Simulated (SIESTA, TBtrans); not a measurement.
# Green-function transport: benzoquinonedithiolate between adatoms on two Ag(111) faces, 3 x 3 cell, part 2 of 3

Aim: how much does the transmission of benzoquinonedithiolate between adatoms on two Ag(111) faces, 3 x 3 cell hang on the level of theory, and what does each level cost? The current runs along the third cell vector; the first and last atoms are layers of the leads.

SIESTA 5.4.2 and TBtrans 5.4.2; PBE, numerical atomic orbitals (DZP), PseudoDojo norm-conserving files converted to PSML; other levels are named step by step (the session's first sound run).

So far. Step 2 (The electrode): SIESTA lists orbital radii in bohr. The longest on the lead's atoms, 6.90 bohr, is 3.65 Å, so two such orbitals overlap up to 7.30 Å; the nearest atoms of layers two apart are 9.73 Å apart. The projectors of the pseudopotentials let the Hamiltonian reach a little farther than the overlap.

### Step 3. The junction at zero bias, case PBE, DZP

This step: PBE, numerical atomic orbitals (DZP), PseudoDojo norm-conserving files converted to PSML; periodic run of the junction (SIESTA 5.4.2).

The junction runs as a periodic cell, and its Hamiltonian is saved for the transmission.

The input, DEV.fdf:

```
SystemLabel DEV
NumberOfAtoms 86
NumberOfSpecies 5
%block ChemicalSpeciesLabel
  1 47 Ag
  2 16 S
  3 1 H
  4 6 C
  5 8 O
%endblock ChemicalSpeciesLabel
LatticeConstant 1.0 Ang
%block LatticeVectors
  8.803479 0.000000 0.000000
  4.401740 7.624037 0.000000
  0.000000 0.000000 31.335207
%endblock LatticeVectors
AtomicCoordinatesFormat Ang
%block AtomicCoordinatesAndAtomicSpecies
  0.000000 0.000000 1.198002 1
  1.467247 2.541346 1.198002 1
  2.934493 5.082691 1.198002 1
  2.934493 0.000000 1.198002 1
  4.401740 2.541346 1.198002 1
  5.868986 5.082691 1.198002 1
  5.868986 0.000000 1.198002 1
  7.336233 2.541346 1.198002 1
  8.803479 5.082691 1.198002 1
  1.467247 0.847115 3.594005 1
  2.934493 3.388461 3.594005 1
  4.401740 5.929806 3.594005 1
  4.401740 0.847115 3.594005 1
  5.868986 3.388461 3.594005 1
  7.336233 5.929806 3.594005 1
  7.336233 0.847115 3.594005 1
  8.803479 3.388461 3.594005 1
  10.270726 5.929806 3.594005 1
  2.934493 1.694230 5.990009 1
  4.401740 4.235576 5.990009 1
  5.868986 6.776922 5.990009 1
  5.868986 1.694230 5.990009 1
  7.336233 4.235576 5.990009 1
  8.803479 6.776922 5.990009 1
  8.803479 1.694230 5.990009 1
  10.270726 4.235576 5.990009 1
  11.737973 6.776922 5.990009 1
  4.401740 2.541346 8.146412 1
  3.423112 1.976309 10.308949 2
  5.773616 3.333413 11.328209 3
  3.998230 2.308363 11.909352 4
  5.139811 2.967474 12.128210 4
  2.112688 1.219715 12.925275 5
  3.168133 1.829093 13.053117 4
  5.635355 3.253587 13.490083 4
  6.690800 3.862965 13.617924 5
  3.663678 2.115206 14.414989 4
  4.805257 2.774319 14.633847 4
  3.029871 1.749269 15.214989 3
  5.380372 3.106376 16.234251 2
  4.401740 2.541346 18.396787 1
  1.467247 0.847115 20.553190 1
  2.934493 3.388461 20.553190 1
  4.401740 5.929806 20.553190 1
  4.401740 0.847115 20.553190 1
  5.868986 3.388461 20.553190 1
  7.336233 5.929806 20.553190 1
  7.336233 0.847115 20.553190 1
  8.803479 3.388461 20.553190 1
  10.270726 5.929806 20.553190 1
  2.934493 1.694230 22.949194 1
  4.401740 4.235576 22.949194 1
  5.868986 6.776922 22.949194 1
  5.868986 1.694230 22.949194 1
  7.336233 4.235576 22.949194 1
  8.803479 6.776922 22.949194 1
  8.803479 1.694230 22.949194 1
  10.270726 4.235576 22.949194 1
  11.737973 6.776922 22.949194 1
  0.000000 0.000000 25.345198 1
  1.467247 2.541346 25.345198 1
  2.934493 5.082691 25.345198 1
  2.934493 0.000000 25.345198 1
  4.401740 2.541346 25.345198 1
  5.868986 5.082691 25.345198 1
  5.868986 0.000000 25.345198 1
  7.336233 2.541346 25.345198 1
  8.803479 5.082691 25.345198 1
  1.467247 0.847115 27.741201 1
  2.934493 3.388461 27.741201 1
  4.401740 5.929806 27.741201 1
  4.401740 0.847115 27.741201 1
  5.868986 3.388461 27.741201 1
  7.336233 5.929806 27.741201 1
  7.336233 0.847115 27.741201 1
  8.803479 3.388461 27.741201 1
  10.270726 5.929806 27.741201 1
  2.934493 1.694230 30.137205 1
  4.401740 4.235576 30.137205 1
  5.868986 6.776922 30.137205 1
  5.868986 1.694230 30.137205 1
  7.336233 4.235576 30.137205 1
  8.803479 6.776922 30.137205 1
  8.803479 1.694230 30.137205 1
  10.270726 4.235576 30.137205 1
  11.737973 6.776922 30.137205 1
%endblock AtomicCoordinatesAndAtomicSpecies
XC.Functional GGA
XC.Authors PBE
PAO.BasisSize DZP
PAO.EnergyShift 0.01 Ry
PAO.SplitNorm 0.15
Mesh.Cutoff 300 Ry
ElectronicTemperature 300 K
Spin non-polarized
MaxSCFIterations 200
SCF.MustConverge true
SCF.DM.Tolerance 0.0001
SCF.H.Tolerance 0.001 eV
SCF.Mixer.Method Pulay
SCF.Mixer.Weight 0.05
SCF.Mixer.History 10
WriteMullikenPop 1
%block kgrid.MonkhorstPack
  4 0 0 0.0
  0 4 0 0.0
  0 0 2 0.0
%endblock kgrid.MonkhorstPack
%block TS.Elecs
  Left
  Right
%endblock TS.Elecs
%block TS.Elec.Left
  HS ELEC.TSHS
  chemical-potential Left
  semi-inf-direction -A3
  electrode-position 1
  bulk false
  Eta 0.0001 eV
  Out-of-core true
  tbt.Out-of-core false
%endblock TS.Elec.Left
%block TS.Elec.Right
  HS ELEC.TSHS
  chemical-potential Right
  semi-inf-direction +A3
  electrode-position end -1
  bulk false
  Eta 0.0001 eV
  Out-of-core true
  tbt.Out-of-core false
%endblock TS.Elec.Right
%block TS.ChemPots
  Left
  Right
%endblock TS.ChemPots
%block TS.ChemPot.Left
  mu V/2
  contour.eq
    begin
      C-Left
      T-Left
    end
%endblock TS.ChemPot.Left
%block TS.Contour.C-Left
  part circle
  from -110.0 eV + V/2 to -10 kT + V/2
  points 40
  method g-legendre
%endblock TS.Contour.C-Left
%block TS.Contour.T-Left
  part tail
  from prev to inf
  points 10
  method g-fermi
%endblock TS.Contour.T-Left
%block TS.ChemPot.Right
  mu -V/2
  contour.eq
    begin
      C-Right
      T-Right
    end
%endblock TS.ChemPot.Right
%block TS.Contour.C-Right
  part circle
  from -110.0 eV - V/2 to -10 kT - V/2
  points 40
  method g-legendre
%endblock TS.Contour.C-Right
%block TS.Contour.T-Right
  part tail
  from prev to inf
  points 10
  method g-fermi
%endblock TS.Contour.T-Right
TS.Elecs.Neglect.Principal true
TS.Contours.Eq.Pole 2.5 eV
%block TS.Contours.nEq
  neq
%endblock TS.Contours.nEq
%block TS.Contour.nEq.neq
  part line
  from -|V|/2 - 5 kT to |V|/2 + 5 kT
  delta 0.02 eV
  method mid-rule
%endblock TS.Contour.nEq.neq
SaveElectrostaticPotential true
DM.UseSaveDM true
SolutionMethod diagon
TS.HS.Save true
```

Started as:

```
$ OMP_NUM_THREADS=1 mpirun -n 8 siesta DEV.fdf > dzp.scf0.out
```

The log of the run:

```text
[set-up: chosen lines alone; mixer, timer, moment and ruler lines and repeats of a warning are left out throughout]
                           *  WELCOME TO SIESTA  *
reinit: Reading from file DEV.fdf
reinit: System Label: DEV
Semicore shell(s) with  8 electrons included in the valence for Ag
# WARNING: This information might be incomplete!
siesta: System type = bulk
initatomlists: Number of atoms, orbitals, and projectors:     86  1546  1452
redata: Spin configuration                          = none
redata: Mesh Cutoff                                 =   300.0000 Ry
redata: Max. number of SCF Iter                     =      200
Total number of electrons:  1456.000000
siesta: k-grid: Number of k-points = 23
Attempting to read DM from file... Failed...
InitMesh: MESH = 80 x 80 x 360 = 2304000
InitMesh: Mesh cutoff (required, used) =   300.000   304.307 Ry
[...]
iscf     Eharris(eV)        E_KS(eV)     FreeEng(eV)     dDmax    Ef(eV) dHmax(eV)
   scf:    1  -311570.318945  -313590.147031  -313590.209080  1.863259 -0.709425 92.382537
   scf:    2  -308640.038910  -312782.673124  -312782.806749  1.264954 -1.839022139.911755
   scf:    3  -313387.947032  -314224.631875  -314224.763637  1.096183 -1.703185 42.225505
   scf:    4  -314573.830544  -314446.770501  -314446.851596  0.283259 -2.449542 13.640114
   scf:    5  -314051.938049  -314363.796856  -314363.886736  0.888699 -2.761178 56.071527
   scf:    6  -314571.903240  -314521.632685  -314521.708828  0.880532 -2.810673 11.657452
   scf:    7  -314356.735795  -314470.564445  -314470.642318  0.871176 -3.046713 45.010012
   scf:    8  -314455.340980  -314463.848543  -314463.921907  0.083062 -3.137435 47.010272
   scf:    9  -314595.505859  -314555.259048  -314555.362231  0.845830 -3.189684 11.659437
   scf:   10  -314567.245185  -314563.081410  -314563.179777  0.152870 -3.190388  4.631832
   scf:   11  -314562.908376  -314562.996861  -314563.095600  0.003452 -3.188934  4.826945
   scf:   12  -314544.749643  -314555.619332  -314555.745551  0.224783 -3.177916 14.198507
   scf:   13  -314561.446769  -314564.007469  -314564.096102  0.232104 -3.185736  2.138086
   scf:   14  -314563.112947  -314564.052864  -314564.150603  0.080774 -3.191788  2.859650
   scf:   15  -314564.202093  -314564.134849  -314564.230287  0.010719 -3.193653  2.255798
   scf:   16  -314564.405672  -314564.368652  -314564.460072  0.032111 -3.191371  0.460835
   scf:   17  -314564.338994  -314564.358958  -314564.451084  0.009756 -3.191722  0.683889
   scf:   18  -314564.271733  -314564.355832  -314564.445925  0.015727 -3.192216  0.697063
   scf:   19  -314564.376714  -314564.379057  -314564.470369  0.014762 -3.194924  0.242059
   scf:   20  -314564.379392  -314564.379639  -314564.470784  0.002914 -3.195720  0.265482
   scf:   21  -314564.380129  -314564.380361  -314564.471741  0.002679 -3.197064  0.145096
   scf:   22  -314564.381417  -314564.381324  -314564.472808  0.003366 -3.201887  0.094930
   scf:   23  -314564.382190  -314564.381809  -314564.473211  0.000816 -3.203159  0.065328
   scf:   24  -314564.381630  -314564.382131  -314564.473321  0.002082 -3.203969  0.054223
   scf:   25  -314564.382261  -314564.382231  -314564.473485  0.000821 -3.205156  0.019457
   scf:   26  -314564.382150  -314564.382213  -314564.473510  0.000598 -3.205465  0.007653
   scf:   27  -314564.382261  -314564.382238  -314564.473515  0.000172 -3.205676  0.002364
   scf:   28  -314564.382234  -314564.382237  -314564.473517  0.000117 -3.205938  0.003739
   scf:   29  -314564.382253  -314564.382245  -314564.473518  0.000093 -3.205999  0.001631
   scf:   30  -314564.382246  -314564.382246  -314564.473518  0.000072 -3.206161  0.000975
SCF Convergence by DM+H criterion
max |DM_out - DM_in|         :     0.0000720128
max |H_out - H_in|      (eV) :     0.0009753124
SCF cycle converged after 30 iterations
[...]
siesta: E_KS(eV) =          -314564.3822
[...]
Max    1.797442    constrained
[...]
[... cut ...]
[...]
siesta: Final energy (eV):
siesta:  Band Struct. =  -46535.737327
siesta:       Kinetic =  108188.378991
siesta:       Hartree =  897196.729496
siesta:         Edftu =       0.000000
siesta:       Eso     =       0.000000
siesta:    Ext. field =       0.000000
siesta:         Exch. =  -44769.931464
siesta:         Corr. =   -2604.622599
siesta:     Bulk bias =       0.000000
siesta:   Exch.-corr. =  -47374.554063
siesta:  Ion-electron =-1909290.707885
siesta:       Ion-ion =  636715.771215
siesta:       Ekinion =       0.000000
siesta: D3 dispersion =       0.000000
siesta:         Total = -314564.382246
siesta:         Fermi =      -3.206161
[...]
WARNING: BASIS_ENTHALPY and BASIS_HARRIS_ENTHALPY files are deprecated. They will be removed in future releases.
[...]
dhscf: Vacuum level (max, mean) =    2.684700    2.041179 eV
[...]
Job completed
Job completed
```

Wall time 19 min (8 MPI ranks of Intel Xeon at 2.60GHz (Ice Lake), shared host); peak memory 2.8 GiB.

This step gave:

| Property | Result |
| --- | --- |
| free energy | -314564.4735 eV |
| Fermi energy | -3.206 eV |
| orbitals | 1546 |

This run is periodic; the leads' self-energies come in only at the next step. The largest force on an atom between the electrode layers is 2.4 eV/Å, so this geometry lies well off its minimum at this level.

### Step 4. Transmission at zero bias, case PBE, DZP

This step: PBE, numerical atomic orbitals (DZP), PseudoDojo norm-conserving files converted to PSML; Hamiltonian of the periodic cell between leads' self-energies (TBtrans 5.4.2).

T(E) comes from the Green function of the saved Hamiltonian with both leads attached, energy by energy.

The input, TBT.fdf:

```
TS.Voltage 0 eV
TBT.HS DEV.TSHS
%block TBT.k
  4 0 0 0.0
  0 4 0 0.0
  0 0 1 0.0
%endblock TBT.k
%block TBT.Contour.line
  from -1.02 eV to 1.02 eV
  delta 0.04 eV
  method mid-rule
%endblock TBT.Contour.line
TBT.T.Bulk true
TBT.DOS.Gf true
TBT.T.Eig 3
TBT.Elecs.Eta 0.0001 eV
%include DEV.fdf
```

Started as:

```
$ OMP_NUM_THREADS=1 mpirun -n 8 tbtrans TBT.fdf > dzp.tbt0.out
```

The log of the run:

```text
[set-up: chosen lines alone; mixer, timer, moment and ruler lines and repeats of a warning are left out throughout]
                           *  WELCOME TO TBtrans  *
reinit: Reading from file TBT.fdf
reinit: System Label: DEV
tbt: Number of transport k-points = 10
tbt: Electronic temperature (reference)             =  300.0000 K
tbt: No applied bias
tbt:           >> Electrodes <<
tbt: >> Left
tbt:   Chemical shift                               =    0.000000 eV
tbt:   Electronic temperature                       =  300.000000 K
tbt:   Electrode self-energy imaginary Eta          =  0.1000E-03 eV
tbt: >> Right
tbt:   Chemical shift                               =    0.000000 eV
tbt:   Electronic temperature                       =  300.000000 K
tbt:   Electrode self-energy imaginary Eta          =  0.1000E-03 eV
ts:              >> TBtrans contour <<
 Left principal cell is perfect!
 Right principal cell is perfect!
Region (32): [A]-device
  [ 28 -- 59 ]
  [ 1 -- 27 ]
  [ 28 -- 34 ]
  [ 60 -- 86 ]
  [ 41 -- 59 ]
Region (3): [TRI] device region
tbt: [memory] sum of electrode and sparse: 59.593 MB
tbt: Estimated file size of DEV.TBT.nc: 3.034 MB
[...]
Currents (ensure entire Fermi function window):
Left -> Right, V [V] / I [A]:  0.00000     V /  0.00000     A
Left -> Right, V [V] / P [W]:  0.00000     V /  0.00000     W
```

Elapsed: 8.6 min, on 8 MPI ranks; peak memory 1.4 GiB.

Numbers from this step:

```
transmission at the Fermi level : 0.1743
open channels of the lead       : 7.685
conductance                     : 0.2732 G₀
```

One spin. The transmission by energy, zero at the Fermi level:

```csv
energy (eV),transmission
-1.000,0.364
-0.920,0.515
-0.840,0.296
-0.680,0.00924
-0.520,0.461
-0.480,1.55
-0.400,0.602
-0.240,0.734
-0.080,0.822
0.000,0.174
0.080,0.0304
0.240,0.00546
0.400,0.00188
0.520,5.0e-4
0.680,1.9e-4
0.840,1.2e-4
1.000,3.0e-4
```

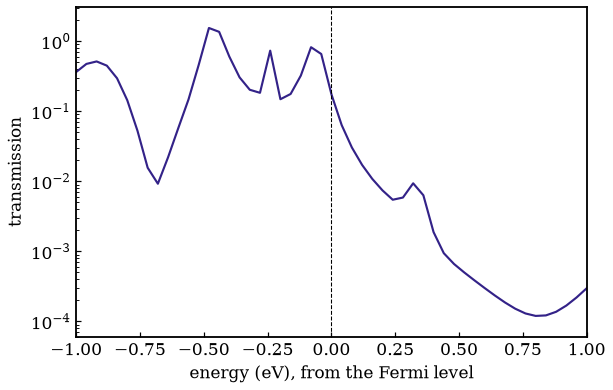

Transmission, plotted against energy.

At the mean Fermi level; k in fractions of b1, b2. Transmission by k:

```csv
k1,k2,weight,t
-0.25,-7.67e-18,0.125,0.1856
0,0,0.0625,0.2461
0.5,1.53e-17,0.0625,0.1316
-0.25,0.25,0.125,0.1369
0,0.25,0.125,0.1856
0.25,0.25,0.125,0.1951
0.5,0.25,0.125,0.1724
-0.25,0.5,0.125,0.1724
0,0.5,0.0625,0.1316
0.5,0.5,0.0625,0.1832
```

One spin. Open channels of the lead against energy, zero at the Fermi level:

```csv
energy (eV),open channels of the lead
-1.000,5.69
-0.880,5.69
-0.760,5.69
-0.640,5.69
-0.520,6.06
-0.400,6.81
-0.280,7.56
-0.160,7.68
-0.040,7.69
0.000,7.69
0.040,7.69
0.160,7.69
0.280,7.31
0.400,7.31
0.520,7.31
0.640,7.31
0.760,7.31
0.880,7.31
1.000,7.31
```

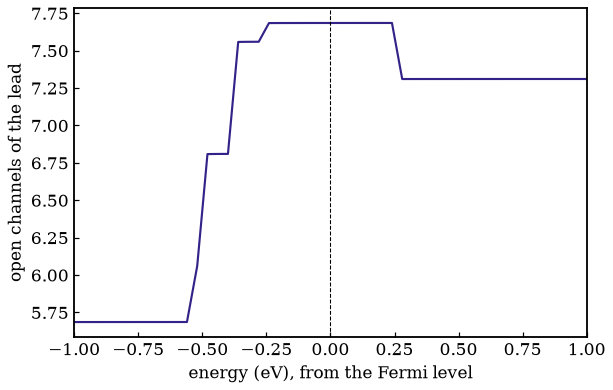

Open channels of the lead, plotted against energy.

The eigenchannel transmission by energy, zero at the Fermi level:

```csv
energy (eV),channel 1,channel 2,channel 3
-1.000,0.364,4.9e-4,1.4e-5
-0.880,0.447,0.00110,1.6e-5
-0.760,0.0497,0.00312,9.1e-6
-0.640,0.0143,0.00757,2.3e-4
-0.520,0.261,0.199,2.0e-4
-0.400,0.426,0.176,5.1e-4
-0.280,0.0998,0.0800,0.00378
-0.160,0.160,0.0118,0.00461
-0.040,0.638,0.0188,5.8e-4
0.000,0.167,0.00662,3.9e-4
0.040,0.0596,0.00367,2.8e-4
0.160,0.00856,0.00214,1.2e-4
0.280,0.00458,0.00122,6.9e-5
0.400,0.00131,5.3e-4,4.5e-5
0.520,3.4e-4,1.4e-4,2.1e-5
0.640,1.8e-4,3.8e-5,1.5e-5
0.760,1.2e-4,1.3e-5,4.2e-8
0.880,9.2e-5,3.5e-5,1.1e-5
1.000,2.3e-4,6.2e-5,9.3e-6
```

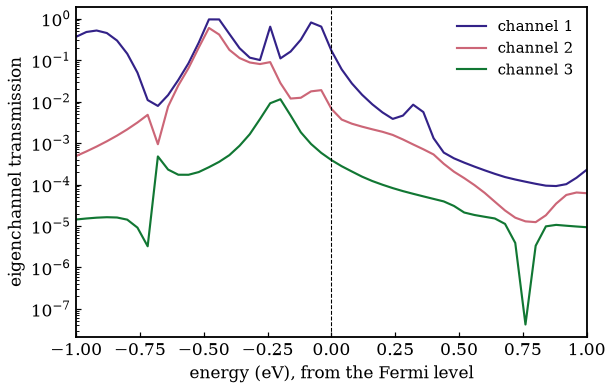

Eigenchannel transmission, plotted against energy.

The conductance is 0.273 G0. That is a thermal mean; T at the Fermi level itself gives 0.174 G0. By hand: With G0 = 2e²/h = 77.48 µS, G = 0.273 × 77.48 µS = 21.2 µS, a resistance of 47.2 kΩ a cell.

(Part 2 of 3 ends here.)

[Logs are printed without paths, hosts, clocks, repeated set-up lines and the standing remarks that a program may print on its own settings, such as how far it seeks lower states.]

[Hosts, paths, dates, database ids (printed as entryN), source tags and the programs' standing remarks are cut or masked in the printed files.]

[The hand estimate by Mott's formula is printed only where it lies within 25 % of the full integral.]
